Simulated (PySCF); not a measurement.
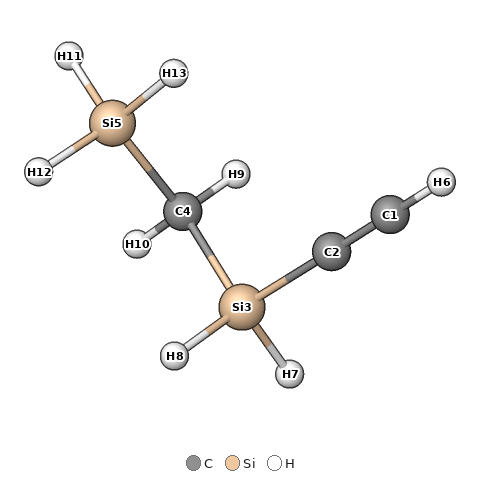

Structure of C₃H₈Si₂, SMILES C#C[SiH2]C[SiH3].

GIAO shifts, PBE0/pcSseg-1 with PySCF, at a GFN2-xTB geometry (no frequency check), against TMS for ²⁹Si computed at the same level. Gas phase, fully decoupled, line heights follow the number of nuclei, widths are arbitrary (no quadrupolar broadening); values of one conformer, averaged over nuclei that symmetry or rotation about single bonds exchange, these motions taken as fast; other conformers aren't averaged in.

> Predict the ²⁹Si spectrum.

2 signals.


| δ (ppm) | nuclei | atoms |
| --- | --- | --- |
| −65.9 | 1 | Si3 |
| −74.0 | 1 | Si5 |

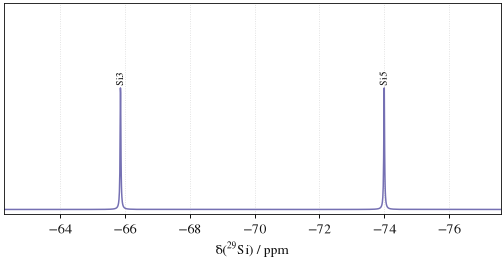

Caveats: the tight-binding geometry is rougher than a DFT one and adds to the error.

Cost: the PBE0/pcSseg-1 NMR shielding run behind this (13 atoms in its input) took 10 s on one thread of Arm Neoverse V2, with a peak memory of 0.69 GiB. The host was shared, so the time is rough.
